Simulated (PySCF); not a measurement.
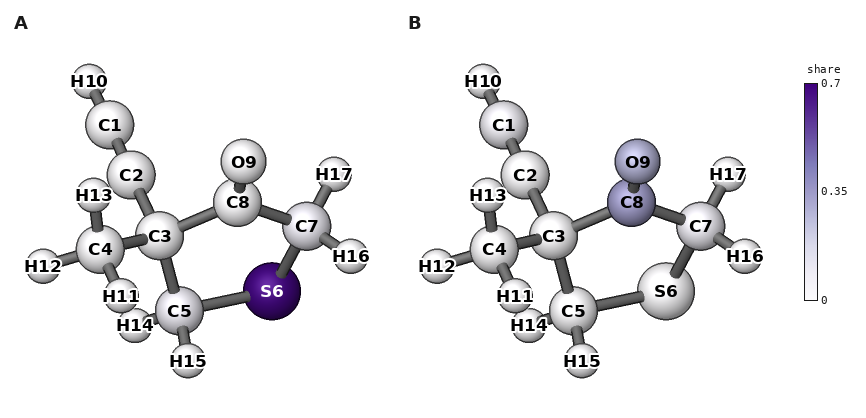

Each panel colours the atoms by their Löwdin share in one orbital (up to four of the largest shares; other atoms are shown as zero). The geometry was computed by an optimisation with GFN2-xTB. No frequency run is at hand to confirm it as a minimum. Computed with PBE0/def2-SVPD (PySCF 2.14.0).

> The panels show the HOMO, LUMO, in some order. Which is which?

A: HOMO, −6.68 eV; S6 0.68, C7 0.09, C5 0.09
B: LUMO, −1.29 eV; C8 0.34, O9 0.28, C7 0.08, C1 0.06

Cost: the TDDFT PBE0/def2-SVPD run behind this (17 atoms in its input) took 57 s of wall time on one thread of Arm Neoverse V1, with a peak memory of 1 GiB. The host was shared with other jobs.
